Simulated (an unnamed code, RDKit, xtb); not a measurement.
# C2H10OS2Si2: which of the isomers drawn lies lowest?, part 2 of 2

A sample of isomers of C2H10OS2Si2 is drawn. Aim: find which of them has the lowest free energy at 298.15 K, then its properties. The sample is small against all isomers, and the most stable one of this formula need not be in it.

xtb, the unnamed code and PySCF; isolated molecules.

### 10 c455d at MP2/def2-TZVPP

Input file input.yaml:

```yaml
crystal:
  periodic: [false, false, false]
  atoms:
    - {symbol: C, position_ang: [-2.193990, -1.155179, 2.895493]}
    - {symbol: C, position_ang: [1.243384, 0.086075, -2.931786]}
    - {symbol: O, position_ang: [-1.819176, -1.972032, 1.802664]}
    - {symbol: S, position_ang: [-1.497772, 0.246788, -0.412926]}
    - {symbol: S, position_ang: [1.808798, 0.912617, -1.397062]}
    - {symbol: Si, position_ang: [-2.250572, -1.667363, 0.228382]}
    - {symbol: Si, position_ang: [0.594129, -0.101070, 0.030937]}
    - {symbol: H, position_ang: [-3.285374, -1.186278, 3.068491]}
    - {symbol: H, position_ang: [-1.896575, -0.102615, 2.735633]}
    - {symbol: H, position_ang: [-1.688357, -1.530909, 3.797561]}
    - {symbol: H, position_ang: [-1.668498, -2.783386, -0.557234]}
    - {symbol: H, position_ang: [-3.729567, -1.570014, 0.052581]}
    - {symbol: H, position_ang: [0.815278, -1.579124, 0.017445]}
    - {symbol: H, position_ang: [0.975037, 0.475107, 1.349211]}
    - {symbol: H, position_ang: [1.537501, -0.973564, -2.943039]}
    - {symbol: H, position_ang: [1.736127, 0.604729, -3.765185]}
    - {symbol: H, position_ang: [0.153210, 0.176900, -3.042128]}
basis:
  gaussian:
    orbitals: def2-TZVPP
correlation:
  method: mp2
  frozen_orbitals: {S: 5, C: 1, H: 0, O: 1, Si: 5}
```

The run is started by

```bash
$ dft run input.yaml --threads 4 --pin off --max-ram 7830MiB --events-out events.jsonl --progress --plain --runs-dir runs
```

What it wrote:

```text
Warning: RAYON_NUM_THREADS=4 ignored (pool sized by the plan → 4); use --threads N
Functional definition: HF
  name "HF"
  exchange = exact_x
  correlation = 0
2313 factors; integrals over basis functions are off by at most 1.2e-3 eV
mean field evaluation 1: about -41617.2504 eV, gradient 3.9e1 eV
mean field evaluation 2: about -41617.7866 eV, gradient 3.9e1 eV
mean field evaluation 4: about -41621.9006 eV, gradient 5.5e0 eV
mean field evaluation 8: about -41622.0038 eV, gradient 3.9e-1 eV
mean field evaluation 16: about -41622.0046 eV, gradient 1.3e-6 eV
mean field -41622.00463353 eV, -1529.5804578741 hartree, gradient 1.3e-6 eV, S^2 0.000000; 0 other end points of the search recorded, 0 dependent functions left out
23 core orbitals not correlated: weight in the atoms' cores, before any rotation towards them, 1.000 or more for the frozen orbitals, at most 0.000 for the correlated occupied ones
reference -41622.00463353 eV, -1529.5804578741 hartree; 22, 22 occupied and 356, 356 virtual orbitals, 2313 factors
second order -32.30661111 eV of doubles, -0.00000000 eV of singles
Total energy: -41654.31124463 eV, -1530.7677039340 hartree
```

Wall time 17 s (4 threads of Arm Neoverse V1, shared host); peak memory 1.6 GiB.

### 11 c079b at CCSD(T)/def2-SVP

Input file input.yaml:

```yaml
crystal:
  periodic: [false, false, false]
  atoms:
    - {symbol: C, position_ang: [0.300297, 0.641282, 2.973585]}
    - {symbol: C, position_ang: [-1.693976, 0.466656, 1.041929]}
    - {symbol: O, position_ang: [0.160281, -1.145908, -1.352544]}
    - {symbol: S, position_ang: [-0.063915, 1.212388, 1.294873]}
    - {symbol: S, position_ang: [-1.803308, -1.373379, 1.125263]}
    - {symbol: Si, position_ang: [0.001732, -1.930210, 0.095609]}
    - {symbol: Si, position_ang: [0.816322, 0.224272, -2.035788]}
    - {symbol: H, position_ang: [-0.366168, 1.119302, 3.707609]}
    - {symbol: H, position_ang: [0.203173, -0.453271, 3.034861]}
    - {symbol: H, position_ang: [1.339062, 0.928567, 3.188270]}
    - {symbol: H, position_ang: [-2.016464, 0.804613, 0.045410]}
    - {symbol: H, position_ang: [-2.415938, 0.841380, 1.784782]}
    - {symbol: H, position_ang: [1.218860, -1.700466, 0.925617]}
    - {symbol: H, position_ang: [-0.189991, -3.386917, -0.134648]}
    - {symbol: H, position_ang: [2.130936, 0.560345, -1.415882]}
    - {symbol: H, position_ang: [-0.120314, 1.376955, -1.883938]}
    - {symbol: H, position_ang: [1.009677, -0.052375, -3.487065]}
basis:
  gaussian:
    orbitals: def2-SVP
correlation:
  method: ccsd_t
  frozen_orbitals: {S: 5, C: 1, H: 0, O: 1, Si: 5}
```

The run is started by

```bash
$ dft run input.yaml --threads 4 --pin off --max-ram 7830MiB --events-out events.jsonl --progress --plain --runs-dir runs
```

What it wrote, shortened:

```text
Warning: RAYON_NUM_THREADS=4 ignored (pool sized by the plan → 4); use --threads N
[... 2 set-up lines as earlier in the session ...]
[...]
1584 factors; integrals over basis functions are off by at most 1.2e-3 eV
[...]
mean field -41603.33088647 eV, -1528.8942103274 hartree, gradient 1.7e-6 eV, S^2 0.000000; 0 other end points of the search recorded, 0 dependent functions left out
23 core orbitals not correlated: weight in the atoms' cores, before any rotation towards them, 1.000 or more for the frozen orbitals, at most 0.000 for the correlated occupied ones
reference -41603.33088647 eV, -1528.8942103274 hartree; 22, 22 occupied and 119, 119 virtual orbitals, 1584 factors
second order -25.36717165 eV of doubles, -0.00000000 eV of singles
cycle   1  -26.84727484 eV  change    -1.5e0 eV  update   1.2e-1
[...]
cycle   9  -27.79370855 eV  change   -1.0e-5 eV  update   2.4e-5
perturbative correction -0.81948652 eV, -0.0301155740 hartree
Total energy: -41631.94408154 eV, -1529.9457258512 hartree
```

Run time: 52 s. Hardware: 4 threads of Arm Neoverse V1, shared host; peak memory 1.5 GiB.

### 12 Putting it together

Energies in kcal/mol from c455d; G adds the thermal terms to the CCSD(T)/def2-SVP + MP2/def2-TZVPP - MP2/def2-SVP energy. The columns left of the relaxed level are at the tight-binding geometries.

| label | SMILES | spin | GFN2-xTB | HF/STO-3G | r2SCAN-D4/def2-SVP | r2SCAN-D4/def2-SVP, relaxed | HF/def2-SVP | MP2/def2-SVP | CCSD(T)/def2-SVP + MP2/def2-TZVPP - MP2/def2-SVP | G | share at equilibrium | T1 |
| --- | --- | --- | --- | --- | --- | --- | --- | --- | --- | --- | --- | --- |
| c455d | CO[SiH2]S[SiH2]SC | singlet | 0.0 | 0.0 | 0.0 | 0.0 | 0.0 | 0.0 | 0.0 | 0.0 | 94.1 % | 0.011 |
| c079b | CSCS[SiH2]O[SiH3] | singlet | -4.8 | 17.1 | 9.8 | 7.7 | 9.0 | 4.9 | 4.3 | 1.6 | 5.9 % | 0.011 |
| c117c | CS[SiH2]OCS[SiH3] | singlet | 14.6 | 16.3 | 24.0 | 24.3 | 26.5 | 24.4 | 26.0 | 24.8 | < 0.1 % | 0.011 |

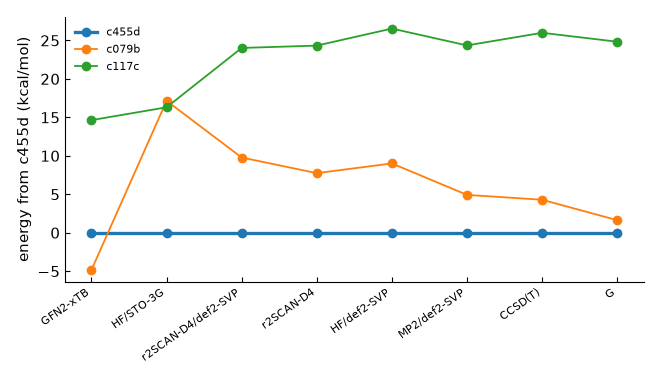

The finalists at each level, measured from c455d.

Lowest found: c455d, `CO[SiH2]S[SiH2]SC`, a singlet. Bond lengths: C1–O3 1.415 Å, C2–S5 1.833 Å, O3–Si6 1.661 Å, S4–Si6 2.155 Å, S4–Si7 2.167 Å, S5–Si7 2.131 Å, C1–H8 1.105 Å, C1–H9 1.105 Å, C1–H10 1.100 Å, Si6–H11 1.484 Å, Si6–H12 1.493 Å, Si7–H13 1.495 Å, Si7–H14 1.488 Å, C2–H15 1.100 Å, C2–H16 1.098 Å, C2–H17 1.100 Å. Some angles: C1–O3–Si6 123.9°, C2–S5–Si7 99.8°, O3–Si6–S4 110.8°, Si6–S4–Si7 97.7°, S4–Si7–S5 109.7°, O3–C1–H8 111.5°, O3–C1–H9 111.5°, O3–C1–H10 108.3°, S5–C2–H15 111.1°, S5–C2–H16 106.5°.

```xyz
17

C    -2.1940   -1.1552    2.8955
C     1.2434    0.0861   -2.9318
O    -1.8192   -1.9720    1.8027
S    -1.4978    0.2468   -0.4129
S     1.8088    0.9126   -1.3971
Si   -2.2506   -1.6674    0.2284
Si    0.5941   -0.1011    0.0309
H    -3.2854   -1.1863    3.0685
H    -1.8966   -0.1026    2.7356
H    -1.6884   -1.5309    3.7976
H    -1.6685   -2.7834   -0.5572
H    -3.7296   -1.5700    0.0526
H     0.8153   -1.5791    0.0174
H     0.9750    0.4751    1.3492
H     1.5375   -0.9736   -2.9430
H     1.7361    0.6047   -3.7652
H     0.1532    0.1769   -3.0421
```

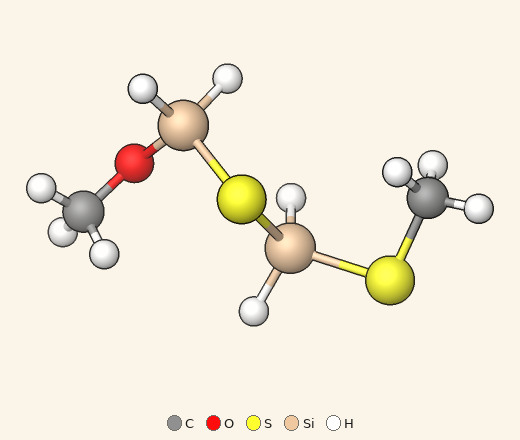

The lowest structure found, seen from a chosen angle (carbon grey, oxygen red, sulfur yellow, silicon light orange, hydrogen white).

### 13 Summary of results

This closing draws on all 2 parts.

| quantity | value |
| --- | --- |
| lowest structure found | CO[SiH2]S[SiH2]SC, singlet |
| next finalist | CSCS[SiH2]O[SiH3], singlet, 1.6 kcal/mol higher in G |
| share at equilibrium, among the finalists | 94.1 % |
| funnel | 20 starts, 19 minima at GFN2-xTB, 8 screening runs, 3 relaxed, 3 ranked |

In words: The search ends on `CO[SiH2]S[SiH2]SC`. The margin, 1.6 kcal/mol, is modest. HF/STO-3G, r2SCAN-D4/def2-SVP, r2SCAN-D4/def2-SVP, relaxed, HF/def2-SVP and MP2/def2-SVP already put its bonding pattern lowest among the structures in one piece; GFN2-xTB favours the singlet CSCS[SiH2]O[SiH3]. 5 minima inside the window were never screened. The search is not exhaustive (a finite list of starts, one conformer a finalist), so a lower isomer can't be ruled out. Only 5 drawn patterns were tried, so whole families of isomers are missing, and the result ranks this sample alone.
